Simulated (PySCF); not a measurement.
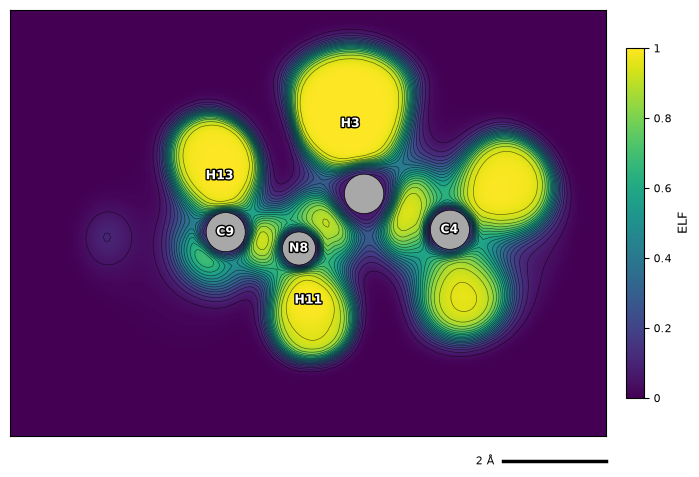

Figure 1: C3H11NSi (SMILES [H][Si]([H])(C)NCC). Electron localisation function on the plane of atoms C9, N8 and H11. Grey discs cover the atomic cores.

Geometry: PBE0-D3(BJ)/def2-SVP.

Level of theory: PBE0/pcSseg-1, SCF density, gas phase, non-relativistic in PySCF 2.14.0.

```yaml
atoms:
  - { symbol: Si, position_ang: [0.5404, 1.1559, 0.2827] }
  - { symbol: H, position_ang: [0.2173, 1.2459, 1.7510] }
  - { symbol: H, position_ang: [2.0271, 0.9945, 0.1904] }
  - { symbol: C, position_ang: [-0.0411, 2.7375, -0.5378] }
  - { symbol: H, position_ang: [0.4406, 3.6136, -0.0763] }
  - { symbol: H, position_ang: [-1.1300, 2.8621, -0.4268] }
  - { symbol: H, position_ang: [0.1981, 2.7333, -1.6120] }
  - { symbol: N, position_ang: [-0.1698, -0.1913, -0.5465] }
  - { symbol: C, position_ang: [0.2240, -1.5726, -0.3752] }
  - { symbol: C, position_ang: [-0.5095, -2.3122, 0.7360] }
  - { symbol: H, position_ang: [-1.1193, -0.0812, -0.8878] }
  - { symbol: H, position_ang: [0.0903, -2.1169, -1.3282] }
  - { symbol: H, position_ang: [1.3098, -1.5953, -0.1759] }
  - { symbol: H, position_ang: [-0.3469, -1.8238, 1.7096] }
  - { symbol: H, position_ang: [-0.1699, -3.3573, 0.8150] }
  - { symbol: H, position_ang: [-1.5955, -2.3263, 0.5485] }
```

Describe what can be read from this map.

Answer.
- The section cuts through H, C and N sites.
- C–N (1.45 Å): the ELF peaks at about 0.95 between the atoms, as expected for a covalent bond.
- N–H (1.01 Å): the ELF climbs to about 1 towards the hydrogen, as it does in any bond to H: an ordinary covalent bond to hydrogen.
- C–H (1.10 Å): the ELF climbs to about 1 towards the hydrogen (a covalent bond by its length).

The PBE0/pcSseg-1 NMR shielding run behind this (16 atoms in its input) took 19 s of wall time on one thread of Arm Neoverse V1, with a peak memory of 0.76 GiB. The host was shared, so the time is rough.
